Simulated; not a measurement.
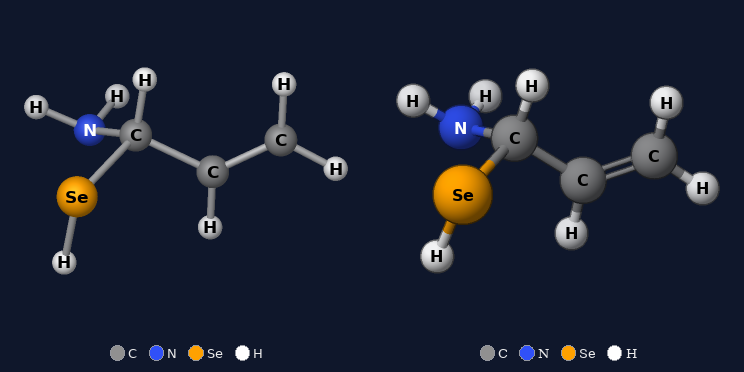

Both panels show the same species.

Description:

Formula C₃H₇NSe. As SMILES it reads `C=C[C@@H](N)[SeH]`. It has no ring. Among its groups: primary amine, alkene. The point group is C1. Coordination: 2 C trigonal planar; 1 C tetrahedral; 1 N trigonal pyramidal; 1 Se bent.

More results for the same structure follow; atom numbers are the same in all pictures, views and colours differ. The geometry was computed by an optimisation with PBE0-D4/def2-TZVP. No frequency run is at hand to confirm it as a minimum.

**Dipole moment**

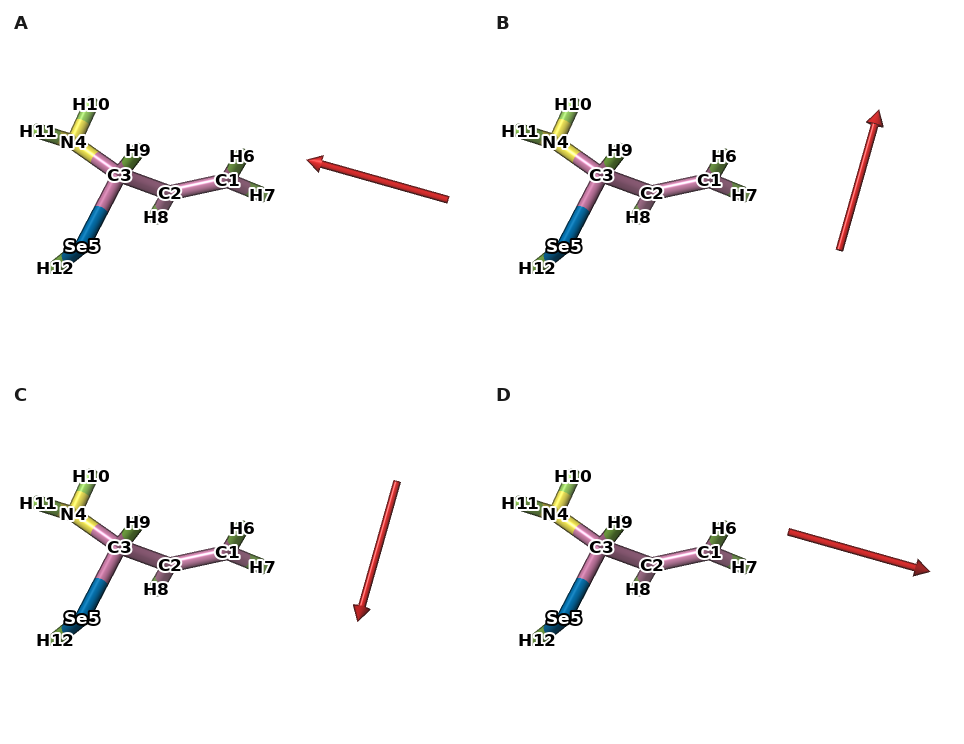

The same molecule four times, each with an arrow. No frequency run is at hand to confirm it as a minimum. Method: RKS ωB97M-V/def2-TZVPP.

Question: Which arrow points along the dipole moment, from the negative to the positive end?

Answer: B. The dipole moment is 1.74 D; it points from the side of H12 to the side of H10 (the outermost atoms at the two ends).

**Levels of theory compared**

No frequency run is at hand to confirm it as a minimum. Program: an electronic-structure code.

Compare HOMO energy (eV), HOMO–LUMO gap (eV) at these levels: B3LYP-D4/def2-TZVPP; PBE-D4/def2-TZVPP; PBE0-D4/def2-TZVPP; r2SCAN-D4/def2-TZVPP; ωB97M-V/def2-TZVPP; ωB97X-V/def2-TZVPP.

```tsv
level	HOMO energy (eV)	HOMO–LUMO gap (eV)
B3LYP-D4/def2-TZVPP	−6.29	5.64
PBE-D4/def2-TZVPP	−5.38	4.00
PBE0-D4/def2-TZVPP	−6.52	6.10
r2SCAN-D4/def2-TZVPP	−5.63	4.45
ωB97M-V/def2-TZVPP	−8.70	10.30
ωB97X-V/def2-TZVPP	−8.83	10.58
```

**Charges**

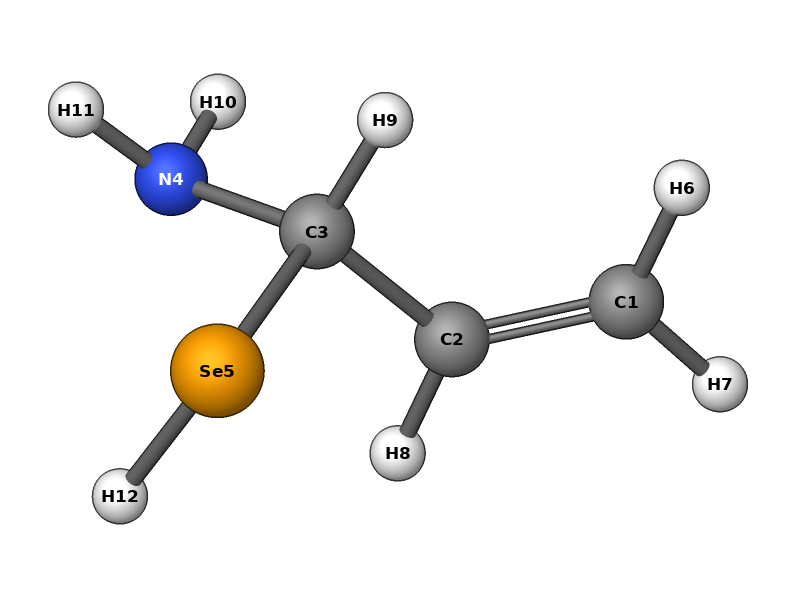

The questions are on Mulliken charges. No frequency run is at hand to confirm it as a minimum. Properties computed with RKS PBE-D4/def2-TZVPP.

Give the Mulliken charges atom by atom.

```
atom  value (e)
  C1      −0.20
  C2      −0.12
  C3       0.06
  N4      −0.34
 Se5      −0.11
  H6       0.07
  H7       0.10
  H8       0.10
  H9       0.11
 H10       0.14
 H11       0.15
 H12       0.05
```

Mulliken values depend strongly on the basis set and can even reverse the polarity of a bond.

Wall time of the runs with 12 atoms in the input: PBE-D4/def2-TZVPP single point, 1.2 s; PBE0-D4/def2-TZVPP single point, 1.4 s; r2SCAN-D4/def2-TZVPP single point, 2 s; B3LYP-D4/def2-TZVPP single point, 2.4 s; wB97X-V/def2-TZVPP single point, 3.4 s; wB97M-V/def2-TZVPP single point, 5 s. They ran on 4 threads of AMD EPYC 9B45. Launch command: `dft run in.yaml --threads 4 --pin off --events-out ev --progress --plain --max-ram 10444MiB`. This isn't a like-for-like benchmark. The hosts were shared, and the program was a development build.
